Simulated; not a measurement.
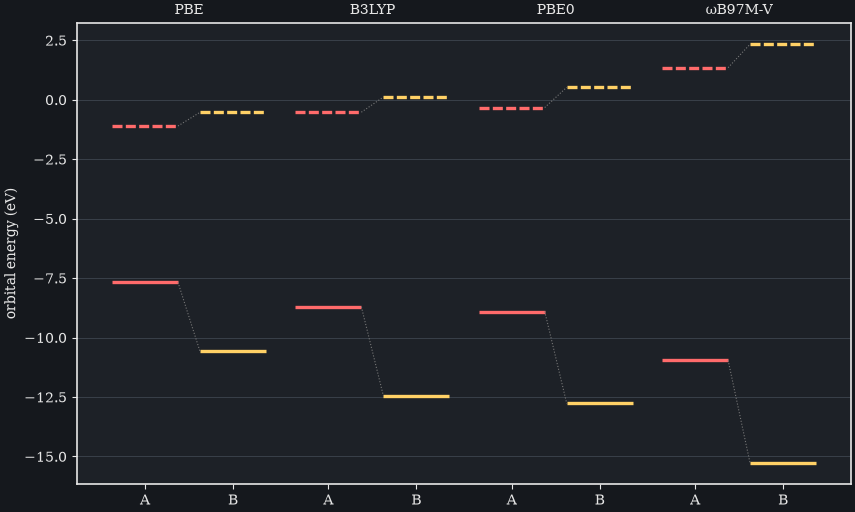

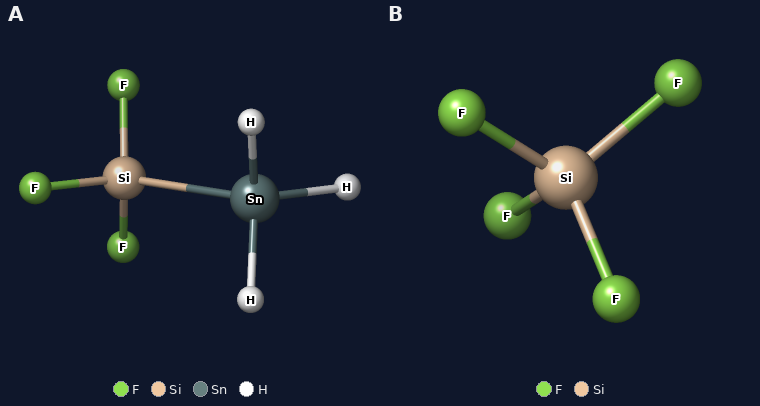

One change: A, SnSiH₃F₃ (SMILES F[Si](F)(F)[SnH3]), becomes B, SiF₄ (SMILES F[Si](F)(F)F). SnH₃ on Si is replaced by F. HOMO (solid) and LUMO (dashed) computed in def2-TZVPP at PBE0-D4/def2-TZVP geometries, both minima by their frequencies, gas phase. Empty levels above zero depend strongly on the basis.

What does the change do to HOMO and LUMO?

PBE: the HOMO falls by 2.91 eV, the LUMO rises by 0.58 eV, and the separation goes from 6.57 to 10.06 eV. B3LYP: the HOMO falls by 3.74 eV, the LUMO rises by 0.64 eV, and the separation goes from 8.18 to 12.56 eV. PBE0: the HOMO falls by 3.87 eV, the LUMO rises by 0.85 eV, and the separation goes from 8.58 to 13.30 eV. ωB97M-V: the HOMO falls by 4.33 eV, the LUMO rises by 0.99 eV, and the separation goes from 12.31 to 17.62 eV.

Do the functionals agree on the effect?

They agree on the direction for both levels; the HOMO shift lies between −4.33 and −2.91 eV and the LUMO shift between 0.58 and 0.99 eV, while the separations themselves differ by up to 7.6 eV between functionals.

Caveats: core potentials past krypton; spin-orbit coupling is left out, and with Sn it can shift these values.
